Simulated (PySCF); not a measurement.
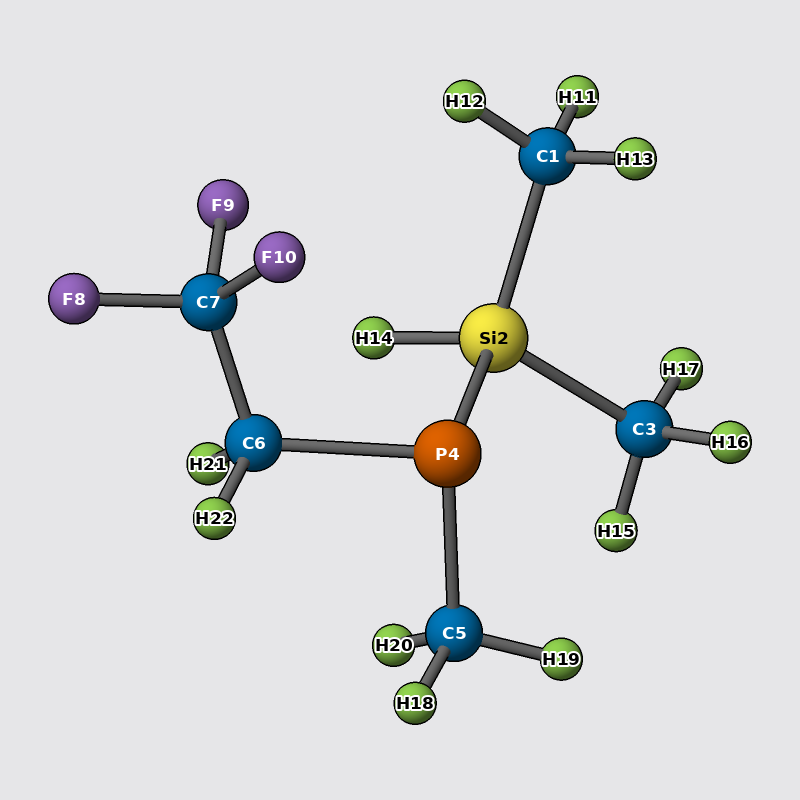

The questions are on IAO charges. The computed structure is the end point of a GFN2-xTB optimisation. No frequency run is at hand to confirm it as a minimum. Properties computed with PBE0/pcSseg-1, gas phase (PySCF 2.14.0).

### Which atom carries the highest charge (most positive or least negative)?

C7 (0.81 e).

### And the lowest?

C1, C3 (−0.71 e).

List the IAO charges.

```
atom  value (e)
  C1      −0.71
 Si2       0.73
  C3      −0.71
  P4       0.21
  C5      −0.60
  C6      −0.48
  C7       0.81
  F8      −0.29
  F9      −0.29
 F10      −0.28
 H11       0.15
 H12       0.17
 H13       0.16
 H14      −0.13
 H15       0.15
 H16       0.15
 H17       0.16
 H18       0.16
 H19       0.16
 H20       0.14
 H21       0.16
 H22       0.17
```

The geometry is semi-empirical. Around P, Si such bond lengths and angles can be off by a tenth of an ångström or more and by several degrees, and values that hang on the shape move with them.

The PBE0/pcSseg-1 NMR shielding run behind this (22 atoms in its input) took 3 min of wall time on one thread (processor not recorded).
